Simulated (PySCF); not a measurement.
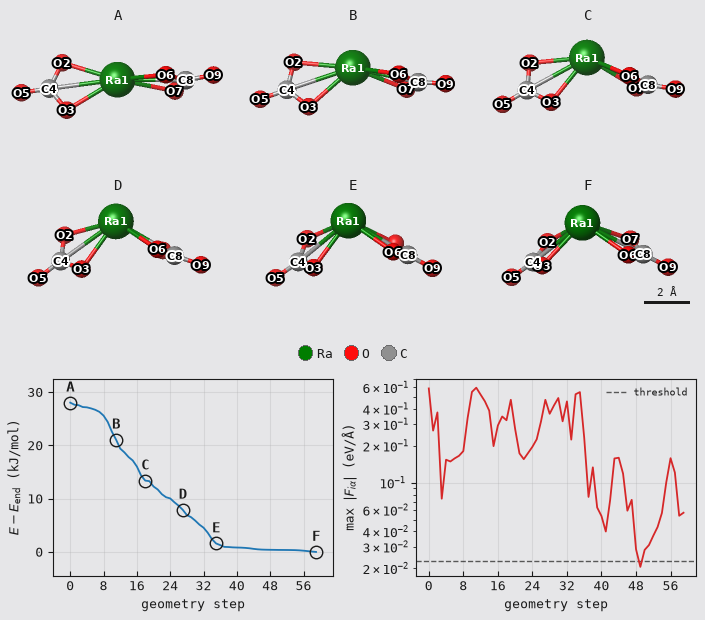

Frames of a relaxation of RaC2O6 (charge −2), marked on the history of the run. Style: ball-and-stick. Shown at a tilt.

The start is a saddle point found before, displaced along its imaginary mode.

Computed with RKS r2SCAN, Ra CRENBL with ECP78, O def2-SVP, C def2-SVP; non-relativistic Hamiltonian with scalar-relativistic core potentials; density fitting; C-PCM eps 78.36 in PySCF 2.14.0.

The input:
```
mol = gto.M(atom='''
Ra     0.05817     0.04820     0.00000
O      0.73731     0.77041     2.49535
O     -0.85162    -0.81852     2.30980
C     -0.08848    -0.06546     3.09137
O     -0.15521    -0.15274     4.35198
O      0.61403    -0.96729    -2.41127
O     -0.97490     0.62164    -2.39389
C     -0.13010    -0.11568    -3.09137
O     -0.02761     0.00124    -4.35198''',
    basis={'Ra': 'CRENBL', 'O': 'def2-SVP', 'C': 'def2-SVP'},
    ecp={'Ra': 'CRENBL'},
    charge=-2, spin=0)
mf = dft.RKS(mol, xc='R2SCAN')
mf.grids.atom_grid = (50, 194)  # f atoms: at least (60, 302), unpruned
mf = mf.density_fit()  # Ra AutoAux, O def2-universal-JKFIT, C def2-universal-JKFIT
mf = mf.PCM(); mf.with_solvent.method = 'C-PCM'; mf.with_solvent.eps = 78.36
mf.conv_tol = 1e-08; mf.max_cycle = 55
mf.kernel(dm0)
# quasi-Newton relaxation in Cartesian coordinates to a largest gradient under 0.00045 Eh/bohr, steps kept in the point group
```

Run as
```bash
OMP_NUM_THREADS=4 python run.py
```

What happens along the run?

The relaxation stopped without meeting its thresholds, so the last structure isn't shown to be converged. Ra1 moves most after the best rigid fit: 1.42 Å. By element the largest moves are Ra 1.42 Å, O 1.30 Å, C 0.63 Å. Some distances before and after: Ra1–O2 2.685 → 2.627 Å, Ra1–O6 2.675 → 2.620 Å, Ra1–C4 3.097 → 3.063 Å, Ra1–O3 2.629 → 2.614 Å. Among the angles between lasting bonds that change: C4–Ra1–C8 172.0° → 109.2°, O2–Ra1–O7 150.9° → 91.2°, O2–Ra1–C8 162.9° → 107.1°. After 59 geometry steps the energy has fallen by 28.0 kJ/mol. The largest force component goes from 0.59 to 0.057 eV/Å. The forces were under the threshold at step 49 (counted from 0), but the run went on from there. From step 0 to 11: Ra1 moves most (0.54 Å), energy −6.95 kJ/mol. From step 11 to 18: Ra1 moves most (0.46 Å), energy −7.69 kJ/mol. From step 18 to 27: O3 moves most (0.44 Å), energy −5.48 kJ/mol. From step 27 to 35: O2 moves most (0.47 Å), energy −6.32 kJ/mol. From step 35 to 59: O3 moves most (0.38 Å), energy −1.60 kJ/mol.

Limits of the set-up: the basis has no diffuse functions, which an anion needs.

Time and hardware: the PySCF run behind this (9 atoms in its input) lasted 7 min of wall time on 4 threads of AMD EPYC 9R45 (Zen 5). The host was shared, so the time is rough.
